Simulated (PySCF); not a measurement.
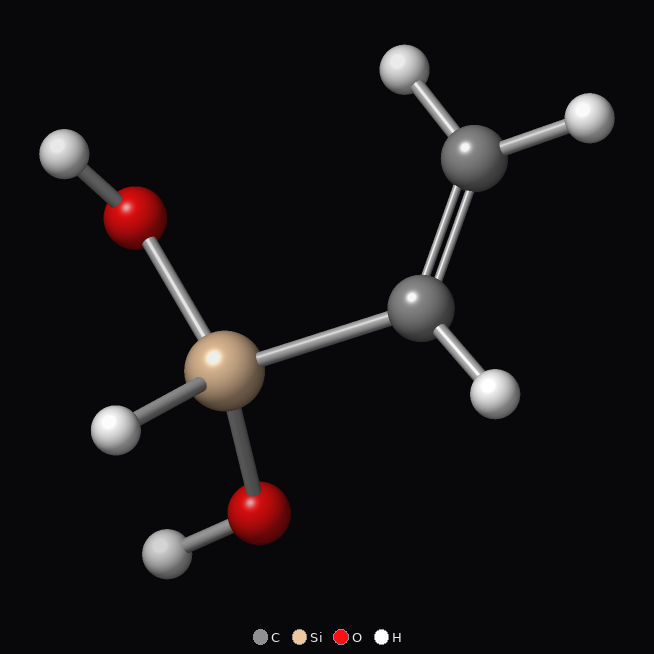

Multiple sticks mark multiple bonds (one Kekulé form).

The computed structure is the end point of a PBE0-D3(BJ)/def2-SVP optimisation. No frequency run is at hand to confirm it as a minimum.

Which formula does it have?

C₂H₆O₂Si, 11 atoms: 2 carbon, 6 hydrogen, 2 oxygen and 1 silicon.

Give the symmetry (Schoenflies symbol).

C1.

Does it have rings?

It has no ring.

Count the bonded pairs by element.

3 C–H, 2 O–Si, 2 O–H, 1 C–C, 1 C–Si, 1 Si–H.

Write the SMILES.

C=C[SiH](O)O

More results for the same structure follow; atom numbers are the same in all pictures, views and colours differ.

Geometry

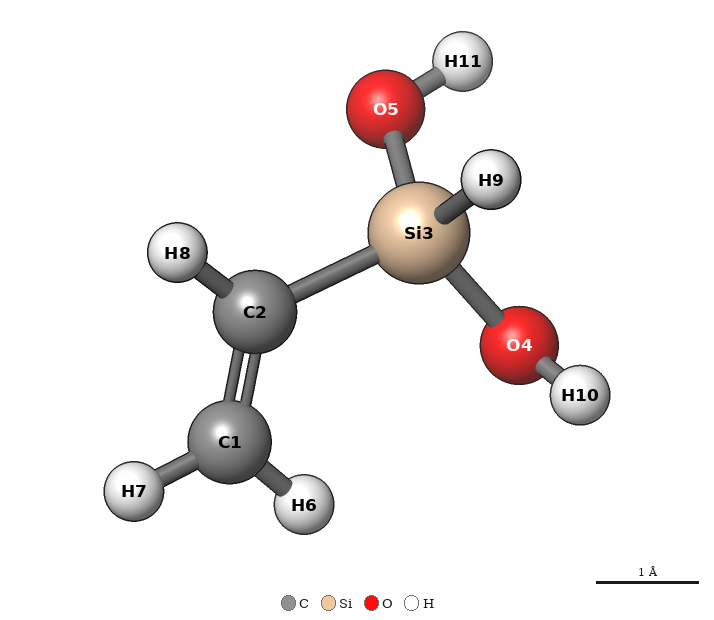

Numbered structure. No frequency run is at hand to confirm it as a minimum.

What are the angles C2–C1–H6, C2–C1–H7, C1–C2–Si3, C1–C2–H8, Si3–C2–H8, C2–Si3–O4, C2–Si3–O5, C2–Si3–H9, O4–Si3–O5, O4–Si3–H9, O5–Si3–H9, Si3–O4–H10, Si3–O5–H11?

| angle | degrees |
| --- | --- |
| C2–C1–H6 | 121.1 |
| C2–C1–H7 | 122.4 |
| C1–C2–Si3 | 121.0 |
| C1–C2–H8 | 118.8 |
| Si3–C2–H8 | 120.2 |
| C2–Si3–O4 | 110.5 |
| C2–Si3–O5 | 107.3 |
| C2–Si3–H9 | 111.2 |
| O4–Si3–O5 | 108.5 |
| O4–Si3–H9 | 108.4 |
| O5–Si3–H9 | 110.8 |
| Si3–O4–H10 | 116.4 |
| Si3–O5–H11 | 116.2 |

NMR shielding

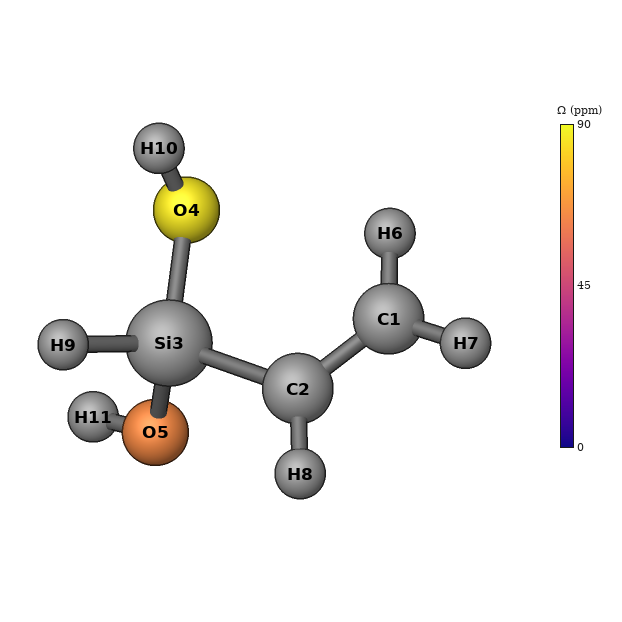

The O atoms are coloured by the span of their shielding tensor. No frequency run is at hand to confirm it as a minimum. Method: GIAO BHandHLYP/pcSseg-2 NMR shielding, non-relativistic, gas phase (PySCF 2.14.0). Principal shieldings σ11 ≤ σ22 ≤ σ33, span Ω = σ33 − σ11, skew κ = 3(σiso − σ22)/Ω.

Which O atom has the most anisotropic shielding?

O4, with a span of 86 ppm.

Give the shielding tensors of the O atoms.

| atom | σ11 | σ22 | σ33 | σiso | Ω | κ |
| --- | --- | --- | --- | --- | --- | --- |
| O4 | 240.8 | 287.2 | 327.0 | 285.0 | 86.3 | −0.08 |
| O5 | 237.8 | 284.5 | 302.5 | 274.9 | 64.8 | −0.44 |

Shieldings and span in ppm.

Quadrupole coupling

No frequency run is at hand to confirm it as a minimum. Electric field gradients from the ground-state density, PBE0/6-31G (PySCF 2.14.0), non-relativistic apart from any core potentials.

Give the largest field-gradient component, the quadrupole coupling constant and the asymmetry for 17O at O4 (Q = −25.6 mb), 17O at O5 (Q = −25.6 mb).

| atom | V_zz (a.u.) | e²qQ/h (MHz) | η |
| --- | --- | --- | --- |
| O4 | 1.464 | −8.81 | 0.65 |
| O5 | 1.441 | −8.67 | 0.69 |

Levels of theory compared

No frequency run is at hand to confirm it as a minimum. Program: PySCF 2.14.0.

Compare HOMO energy (eV), dipole (D), HOMO–LUMO gap (eV) at these levels: B97-2/pcSseg-2; BHandHLYP/pcSseg-2; CAM-B3LYP/pcSseg-2; LC-wPBE/pcSseg-2; PBE0/6-31G; PBE0/STO-3G; PBE0/pcSseg-2; WP04/pcSseg-2; mPW1PW91/pcSseg-2; ωB97X-D/pcSseg-2.

```tsv
level	HOMO energy (eV)	dipole (D)	HOMO–LUMO gap (eV)
B97-2/pcSseg-2	−7.79	1.75	7.13
BHandHLYP/pcSseg-2	−9.00	1.88	9.37
CAM-B3LYP/pcSseg-2	−9.40	1.84	9.84
LC-wPBE/pcSseg-2	−10.83	1.86	12.44
PBE0/6-31G	−7.92	2.66	7.75
PBE0/STO-3G	−4.16	1.85	7.59
PBE0/pcSseg-2	−8.06	1.77	7.43
WP04/pcSseg-2	−9.01	1.83	6.46
mPW1PW91/pcSseg-2	−8.07	1.77	7.44
ωB97X-D/pcSseg-2	−9.92	1.80	11.10
```

Time and hardware: 11 timed runs behind this (inputs of 11 atoms) took 1.2 to 26 s of wall time each (median 14 s), on one thread of AMD EPYC 9R45. Of these: PBE0/STO-3G NMR shielding, 1.2 s; BHandHLYP/pcSseg-2 NMR shielding, 13 s; B97-2/pcSseg-2 NMR shielding, 14 s; WP04/pcSseg-2 NMR shielding, 14 s; wB97X-D/pcSseg-2 NMR shielding, 18 s; LC-wPBE/pcSseg-2 NMR shielding, 26 s. The times give a sense of scale, and aren't a controlled comparison. The hosts were shared, so the times are rough.
